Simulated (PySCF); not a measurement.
Run report: C₄H₆O, excited-state calculation

The run: excited-state calculation of C₄H₆O (vinyl ether), SMILES C=COC=C. Method and program: TDDFT PBE0/def2-SVPD, vertical, gas phase, core orbitals frozen in the response (PySCF 2.14.0).

The geometry comes from this level: GFN2-xTB, MD frame at 625 fs, 300 K. It belongs to a series of runs on one base structure; here: MD frame at 625 fs, 300 K.

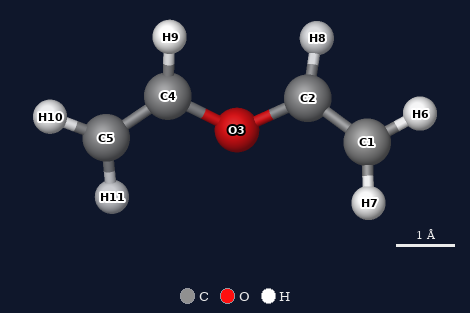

*The structure as given in the input (ball-and-stick view, seen on its broad side; atoms are numbered from 1 in the order of the input).*

Bond lengths as drawn: C–C 1.31 to 1.33 Å, C–H 1.05 to 1.11 Å and C–O 1.39 Å.

**Results in brief**

| quantity | value |
| --- | --- |
| outcome | converged |
| total energy | −230.754867 hartree |
| HOMO | −6.66 eV |
| LUMO | 0.11 eV |
| dipole moment | 1.12 D |
| mean polarisability | 58.31 a.u. |
| lowest excitation | 5.99 eV |
| hardware | 1 CPU thread, shared host |
| wall time | 22 s |
| peak memory | 0.63 GiB |

**The input**
```
{"job": {"kind": "uv", "xc": "PBE0", "basis": "def2-SVPD", "nstates": 5, "ntriplets": 0}, "charge": 0, "multiplicity": 1}
C     -1.654200    -1.997800    -0.113500
C     -0.611800    -1.559200     0.582200
O      0.562000    -1.166900    -0.058700
C      1.399900    -0.164800     0.402500
C      2.310100     0.296600    -0.412500
H     -2.392500    -2.470900     0.468100
H     -1.727600    -2.096500    -1.171600
H     -0.627200    -1.649600     1.653900
H      1.178700     0.258200     1.406900
H      3.005600     1.069100    -0.148700
H      2.421600    -0.197700    -1.401800
```

The first line tells a small driver script what to run in PySCF; the rest is the geometry in Å.

Command:
```bash
OMP_NUM_THREADS=1 python <driver script> task.json out
```

**Output**
```
coarse grid: 9152 points
cycle   1  E = -230.6530377880  dE =  5.735e-01  |g| = 5.215e-01  |ddm| = 4.668e+00
cycle   2  E = -230.6069263458  dE =  4.611e-02  |g| = 7.026e-01  |ddm| = 1.445e+00
cycle   3  E = -230.7123905446  dE = -1.055e-01  |g| = 7.712e-02  |ddm| = 7.458e-01
cycle   4  E = -230.7137506408  dE = -1.360e-03  |g| = 2.054e-02  |ddm| = 1.171e-01
cycle   5  E = -230.7138565882  dE = -1.059e-04  |g| = 6.844e-03  |ddm| = 3.468e-02
cycle   6  E = -230.7138645809  dE = -7.993e-06  |g| = 3.678e-03  |ddm| = 1.210e-02
cycle   7  E = -230.7138677520  dE = -3.171e-06  |g| = 3.567e-04  |ddm| = 4.142e-03
final grid: 88272 points
cycle   8  E = -230.7548464910  dE = -1.569e-05  |g| = 9.952e-03  |ddm| = 7.296e-02
cycle   9  E = -230.7548194150  dE =  2.708e-05  |g| = 1.567e-02  |ddm| = 2.512e-02
cycle  10  E = -230.7548661060  dE = -4.669e-05  |g| = 1.886e-03  |ddm| = 1.508e-02
cycle  11  E = -230.7548670272  dE = -9.212e-07  |g| = 3.167e-04  |ddm| = 2.595e-03
cycle  12  E = -230.7548670510  dE = -2.383e-08  |g| = 8.923e-05  |ddm| = 4.507e-04
cycle  13  E = -230.7548670530  dE = -1.999e-09  |g| = 1.298e-05  |ddm| = 1.557e-04
cycle  14  E = -230.7548670531  dE = -3.536e-11  |g| = 5.616e-06  |ddm| = 3.195e-05
```

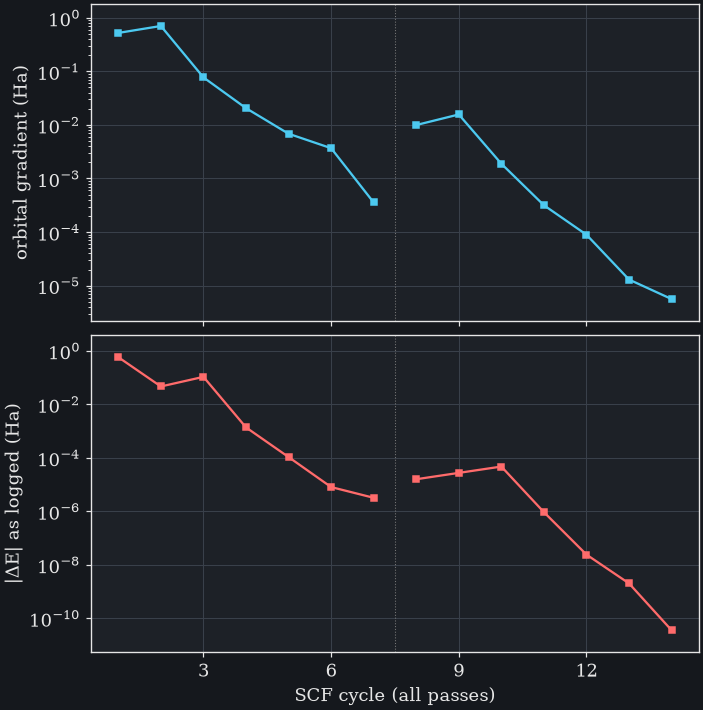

*Convergence of the self-consistent field: orbital gradient and size of the energy change against the SCF cycle. The dotted line marks the change from a coarse to the final integration grid.*

The first 7 cycles use a coarse grid, the final grid takes over at cycle 8, and the field converges after 14 cycles in all.

```
converged SCF energy = -230.7548670531

Static polarisability (au): isotropic 58.309, principal 39.098 51.139 84.692

Singlet excitations
state   eV       nm        f      main configurations
  1   5.9940    206.8   0.29817   H->L 0.92
  2   6.3860    194.2   0.09459   H->L+1 0.81, H->L+2 0.09
  3   6.5318    189.8   0.07897   H->L+2 0.88
  4   7.0194    176.6   0.00688   H->L+3 0.87
  5   7.0592    175.6   0.01658   H->L+4 0.89
```

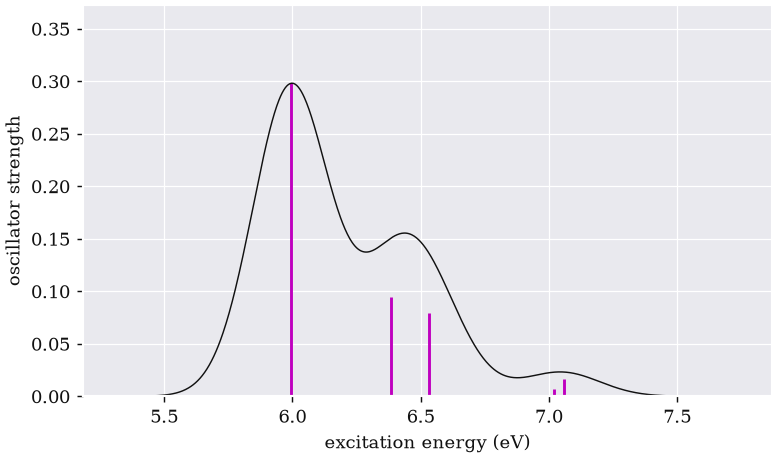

*Computed excitations as sticks (degenerate states added up, dark ones marked on the axis), with a Gaussian envelope of 0.35 eV full width at half maximum, scaled to the tallest.*

Of the 5 states the lowest lies at 5.99 eV (f = 0.298); the strongest line is at 5.99 eV, or 207 nm (f = 0.298).

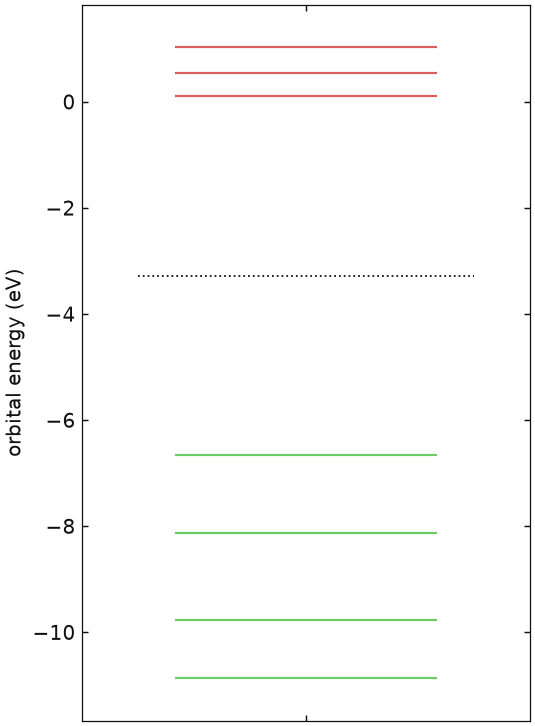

*Orbital energies near the frontier; the dotted line parts filled from empty levels, and levels within 0.02 eV of each other stand side by side.*

Highest filled −6.66 eV, lowest empty 0.11 eV, 6.77 eV apart.

Hardware: one thread of AMD EPYC. The machine was shared with other jobs.
